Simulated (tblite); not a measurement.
# Run report: C2H3F3N, frequency calculation

The run: frequency calculation of C2H3F3N, multiplicity 2, SMILES [NH]CC(F)(F)F. Method and program: GFN2-xTB harmonic vibrations, gas phase (tblite 0.8.0).

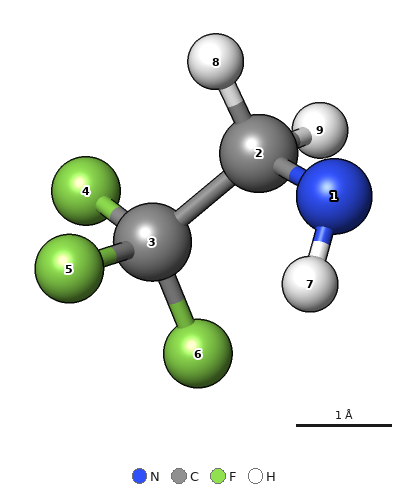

*The structure as given in the input (ball-and-stick view, seen at a tilt; atoms are numbered from 1 in the order of the input).*

### Input
```
{"job": {"kind": "ir", "xc": "GFN2-xTB", "basis": "xTB"}, "charge": 0, "multiplicity": 2}
N     -0.146764    -1.273839    -0.265344
C      0.800375    -0.263064    -0.313206
C      0.726405     0.815382     0.775428
F      1.686938     1.740206     0.627610
F      0.865962     0.298637     2.004125
F     -0.446859     1.462969     0.760376
H     -0.802766    -1.185488     0.506043
H      1.809205    -0.713431    -0.287403
H      0.746278     0.233960    -1.298827
```

The first line tells a small driver script what to run in tblite; the rest is the geometry in Å.

Machine: 1 CPU thread, shared host.

Launched with:
```bash
OMP_NUM_THREADS=1 python <driver script> task.json out
```

### Output
```
mode    cm-1     km/mol
  1      28.4      2.47
  2     191.6    177.37
  3     199.5      7.09
  4     303.3      3.48
  5     385.6     15.82
  6     460.8      9.57
  7     489.8     25.40
  8     591.5     28.65
  9     784.9     12.30
 10     832.3     11.82
 11    1019.2    132.75
 12    1056.4    157.00
 13    1117.2    234.35
 14    1135.6    193.78
 15    1162.1    109.93
 16    1219.0     45.56
 17    1278.7      0.25
 18    1353.8     36.51
 19    2795.2      0.75
 20    2849.3      0.22
 21    3360.3      3.62
ZPE 135.264  H(298)-E 154.960  G(298)-E 53.820 kJ/mol  S 339.22 J/(mol K)
```

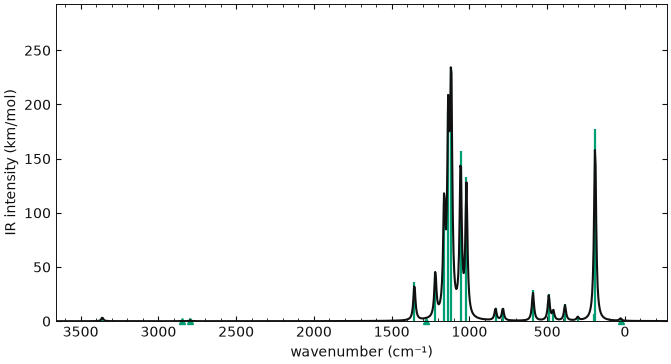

*Harmonic infrared spectrum, unscaled: sticks (degenerate modes added up, dark ones marked on the axis) with a Lorentzian envelope of 16 cm⁻¹ full width, scaled to the tallest stick.*

21 modes from 28 to 3360 cm⁻¹, none imaginary. The strongest line is at 1117 cm⁻¹ (234 km/mol).

### Key numbers

| quantity | value |
| --- | --- |
| outcome | converged |
| total energy | −621.5315 eV |
| zero-point energy | 32.3290 kcal/mol |
| peak memory | 0.78 GiB |

Cost: the GFN2-xTB harmonic vibrations run behind this (9 atoms in its input) took 0.14 s on one thread of Arm Neoverse V2. The machine was shared with other jobs.
